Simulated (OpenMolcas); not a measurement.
# Multiconfigurational calculation, with input and output: Fr

System: Fr.
Method: state-averaged CASSCF, active space 1 electron in the shells 7s 7p, basis ANO-RCC-MB, DKH2 scalar Hamiltonian, spin-orbit coupling by RASSI with atomic mean-field integrals (OpenMolcas).

### Input file
```
&GATEWAY
Coord
1

Fr 0.0 0.0 0.0
Basis=ANO-RCC-MB
Group=XYZ
NoMove
AngMom=0.0 0.0 0.0
AMFI
&SEWARD
&RASSCF
FileOrb=start.orb
Symmetry=1
Spin=2
nActEl=1 0 0
Inactive=21 22
Ras2=1 3
CIRoot=1 1 1
SDav=1
CIMx=300
Iter=120 100
PrWF=0.3
OrbListing=Nothing
MaxOrb=0
Atom
>>> COPY $Project.JobIph JOB001
&RASSCF
FileOrb=start.orb
Symmetry=2
Spin=2
nActEl=1 0 0
Inactive=21 22
Ras2=1 3
CIRoot=3 3 1
SDav=3
CIMx=300
Iter=120 100
PrWF=0.3
OrbListing=Nothing
MaxOrb=0
Atom
>>> COPY $Project.JobIph JOB002
&RASSI
NrOfJobIphs=2 1 3
1
1 2 3
IphNames
JOB001
JOB002
EJob
SpinOrbit
DIPRint=1.0
SOCoupling=1000.0
Subsets=2
MEES
Property=10
'ANGMOM' 1 'ANGMOM' 2 'ANGMOM' 3 'MLTPL  1' 1 'MLTPL  1' 2 'MLTPL  1' 3
'AMFI' 1 'AMFI' 2 'AMFI' 3 'MLTPL  2' 6
SOProperty=3
'ANGMOM' 1 'ANGMOM' 2 'ANGMOM' 3
```

The file start.orb holds starting orbitals from an earlier step. A driver script formed the levels outside the program, from RASSI's spin-orbit matrix and the active-space energies, averaged over the components of each term or state.

Hardware: 1 thread of Arm Neoverse V1, 24 GiB of memory available, shared host.

Run as:
```bash
OMP_NUM_THREADS=1 MOLCAS_MEM=2252 MOLCAS_PROJECT=a pymolcas a.inp > a.log  # once for each step of the input, in one work folder
```

### Log (extracts)
```
--- SEWARD ---
Basis set label: FR.ANO-RCC...7S6P3D1F.

      Electronic valence basis set:
      ------------------
      Associated Effective Charge  87.000000 au
      Associated Actual Charge     87.000000 au
      Nuclear Model: Point charge

      Shell  nPrim  nBasis  Cartesian Spherical Contaminant
         s      28       7        X
         p      25       6        X
         d      17       3                 X
         f      12       1                 X
                  Relativistic Douglas-Kroll-Hess integrals:
                    - DKH order of Hamiltonian: 2
                    - DKH order of Properties : 0
                  Atomic mean-field integrals
--- RASSCF ---
Wave function specifications:
      -----------------------------

      Number of closed shell electrons          86
      Number of electrons in active shells       1
      Max number of holes in RAS1 space          0
      Max nr of electrons in RAS3 space          0
      Number of inactive orbitals               43
      Number of active orbitals                  4
      Number of secondary orbitals               0
      Spin quantum number                      0.5
      State symmetry                             1
Orbital specifications:
      -----------------------

      Symmetry species                           1   2
                                                ag  au
      Frozen orbitals                            0   0
      Inactive orbitals                         21  22
      Active orbitals                            1   3
      RAS1 orbitals                              0   0
      RAS2 orbitals                              1   3
      RAS3 orbitals                              0   0
      Secondary orbitals                         0   0
      Deleted orbitals                           0   0
      Number of basis functions                 22  25
      Number of CSFs                             1
      Number of root(s) required                 1
      Iter CI   SX   CI       RASSCF       Energy    max ROT     max BLB   max BLB  Level Ln srch  Step   QN
          iter iter root      energy       change     param      element    value   shift minimum  type update
 Nr of preliminary CI iterations:   1
 ###############################################################################
 ###############################################################################
 ###                                                                         ###
 ###                                                                         ###
 ###    WARNING: Problems in orbital optimization.                           ###
 ###                                                                         ###
 ###                                                                         ###
 ###############################################################################
 ###############################################################################
  Warning: In symmetry  2, orbital p=  23 has diagonal density matrix element D(p,p) close to zero. D(p,p)=  0.000000E+00
  Warning: In symmetry  2, orbital p=  24 has diagonal density matrix element D(p,p) close to zero. D(p,p)=  0.000000E+00
        ...
  Warning: In symmetry  2, orbital p=  23 has diagonal density matrix element D(p,p) close to zero. D(p,p)=  0.000000E+00
  Warning: In symmetry  2, orbital p=  24 has diagonal density matrix element D(p,p) close to zero. D(p,p)=  0.000000E+00
  Warning: In symmetry  2, orbital p=  25 has diagonal density matrix element D(p,p) close to zero. D(p,p)=  0.000000E+00
        4   1    1    1  -233.15586777    1.09E-11   0.00E+00   21  22 1 -3.20E-09   0.00   0.00    SX    NO
      Convergence after  4 iterations
        5   1    1    1  -233.15586777   -3.27E-11   0.00E+00   21  22 1 -3.20E-09   0.00   0.00    SX    NO
      Natural orbitals and occupation numbers for root  1
      sym 1:   1.000000
      sym 2:   0.000000   0.000000   0.000000
::    RASSCF root number  1 Total energy: -24233.15586777
--- RASSCF ---
Wave function specifications:
      -----------------------------

      Number of closed shell electrons          86
      Number of electrons in active shells       1
      Max number of holes in RAS1 space          0
      Max nr of electrons in RAS3 space          0
      Number of inactive orbitals               43
      Number of active orbitals                  4
      Number of secondary orbitals               0
      Spin quantum number                      0.5
      State symmetry                             2
Orbital specifications:
      -----------------------

      Symmetry species                           1   2
                                                ag  au
      Frozen orbitals                            0   0
      Inactive orbitals                         21  22
      Active orbitals                            1   3
      RAS1 orbitals                              0   0
      RAS2 orbitals                              1   3
      RAS3 orbitals                              0   0
      Secondary orbitals                         0   0
      Deleted orbitals                           0   0
      Number of basis functions                 22  25
      Number of CSFs                             3
      Number of root(s) required                 3
      Iter CI   SX   CI       RASSCF       Energy    max ROT     max BLB   max BLB  Level Ln srch  Step   QN
          iter iter root      energy       change     param      element    value   shift minimum  type update
 Nr of preliminary CI iterations:   1
 ###############################################################################
 ###############################################################################
 ###                                                                         ###
 ###                                                                         ###
 ###    WARNING: Problems in orbital optimization.                           ###
 ###                                                                         ###
 ###                                                                         ###
 ###############################################################################
 ###############################################################################
  Warning: In symmetry  1, orbital p=  22 has diagonal density matrix element D(p,p) close to zero. D(p,p)=  0.000000E+00
      Total energies have been shifted. Add               -24000.00 au
        ...
 ###############################################################################
 ###############################################################################
  Warning: In symmetry  1, orbital p=  22 has diagonal density matrix element D(p,p) close to zero. D(p,p)=  0.000000E+00
        4   1    1    0  -233.10659366   -3.64E-12   0.00E+00   21  22 1  2.43E-09   0.00   0.00    SX    NO
      Convergence after  4 iterations
        5   1    1    0  -233.10659366    1.46E-11   0.00E+00   21  22 1  2.43E-09   0.00   0.00    SX    NO
      Natural orbitals and occupation numbers for root  1
      sym 1:   0.000000
      sym 2:   0.000000  -0.000000   1.000000
      Natural orbitals and occupation numbers for root  2
      sym 1:   0.000000
      sym 2:   0.000000   1.000000   0.000000
      Natural orbitals and occupation numbers for root  3
      sym 1:   0.000000
      sym 2:   1.000000   0.000000   0.000000
::    RASSCF root number  1 Total energy: -24233.10659366
::    RASSCF root number  2 Total energy: -24233.10659366
::    RASSCF root number  3 Total energy: -24233.10659366
--- RASSI ---
SPIN-FREE ENERGIES:
  (Shifted by EMIN (a.u.) =     -24233.1558677707)

 SF State       Relative EMIN(au)   Rel lowest level(eV)    D:o, cm**(-1)      L_eff

     1             0.0000000000        0.0000000000              0.0000         0.0
     2             0.0492741115        1.3408168792          10814.4175         1.0
     3             0.0492741115        1.3408168792          10814.4175         1.0
     4             0.0492741115        1.3408168792          10814.4175         1.0
     Dipole printing threshold changed to   1.00000000E+00

++ Dipole transition strengths (spin-free states):
   -----------------------------------------------
     for osc. strength at least  1.00000000E+00

  ( Max oscillator strength is only   0.41872203490545840      )
--
Eigenvalues of complex Hamiltonian:
   -----------------------------------
  (Shifted by EMIN (a.u.) =     -24233.1558677707)

 SO State       Relative EMIN(au)   Rel lowest level(eV)    D:o, cm**(-1)     J-value

     1             0.0000000000        0.0000000000              0.0000         0.4
     2             0.0000000000        0.0000000000              0.0000         0.4
     3             0.0456662725        1.2426425783          10022.5883         0.4
     4             0.0456662725        1.2426425783          10022.5883         0.4
     5             0.0510780310        1.3899040294          11210.3320         1.0
     6             0.0510780310        1.3899040294          11210.3320         1.0
     7             0.0510780310        1.3899040299          11210.3320         1.3
     8             0.0510780310        1.3899040299          11210.3320         1.3
Weights of the five most important spin-orbit-free states for each spin-orbit state.

 SO State  Total energy (au)           Spin-free states, spin, and weights
 -------------------------------------------------------------------------------------------------------
    1         0.000000       1 0.5  1.0000    4 0.5  0.0000    3 0.5  0.0000    2 0.5  0.0000
    2         0.000000       1 0.5  1.0000    4 0.5  0.0000    3 0.5  0.0000    2 0.5  0.0000
    3         0.045666       3 0.5  0.3333    2 0.5  0.3333    4 0.5  0.3333    1 0.5  0.0000
    4         0.045666       3 0.5  0.3333    2 0.5  0.3333    4 0.5  0.3333    1 0.5  0.0000
    5         0.051078       4 0.5  0.6667    3 0.5  0.1667    2 0.5  0.1667    1 0.5  0.0000
    6         0.051078       4 0.5  0.6667    3 0.5  0.1667    2 0.5  0.1667    1 0.5  0.0000
    7         0.051078       3 0.5  0.5000    2 0.5  0.5000    4 0.5  0.0000    1 0.5  0.0000
    8         0.051078       3 0.5  0.5000    2 0.5  0.5000    4 0.5  0.0000    1 0.5  0.0000
 -------------------------------------------------------------------------------------------------------
```

### Spin-orbit levels, grouped by J and assigned

| Configuration | Level | E (cm⁻¹) | LS purity (%) | Landé g |
| --- | --- | --- | --- | --- |
| 7s | ²S₁/₂ | 0 | 100 | 2.002 |
| 7p | ²P°₁/₂ | 10,020 | 100 | 0.666 |
| 7p | ²P°₃/₂ | 11,210 | 100 | 1.334 |

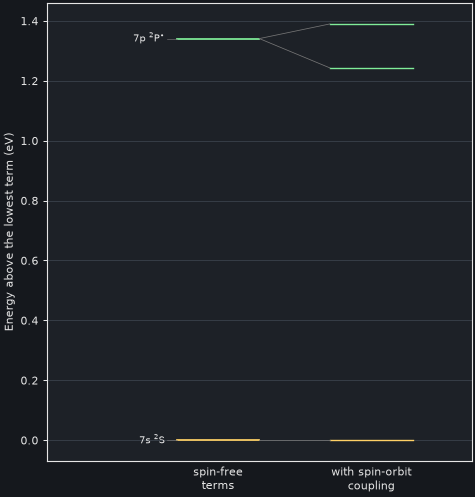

Figure 1. Terms of neutral francium without and with spin-orbit coupling; the J values are left off. 7s ²S (at 0) gives the one level J = 1/2; 7p ²P° (at 1.34 eV) splits over 0.147 eV into J = 1/2, 3/2 from the bottom up (normal). The ground level lies 0 below the lowest term.

### Summary

| quantity | value |
| --- | --- |
| outcome | converged |
| lowest level | 7s ²S₁/₂ |
| first excited level | 7p ²P°₁/₂, 10,023 cm⁻¹ (measured: 12,237) |
| energy of the lowest spin-free term | −24233.15587 hartree |
| energy of the lowest spin-orbit level | −24233.15587 hartree |
| largest spread among components of a term | 0.0 cm⁻¹ |
| wall time | 6.7 s |
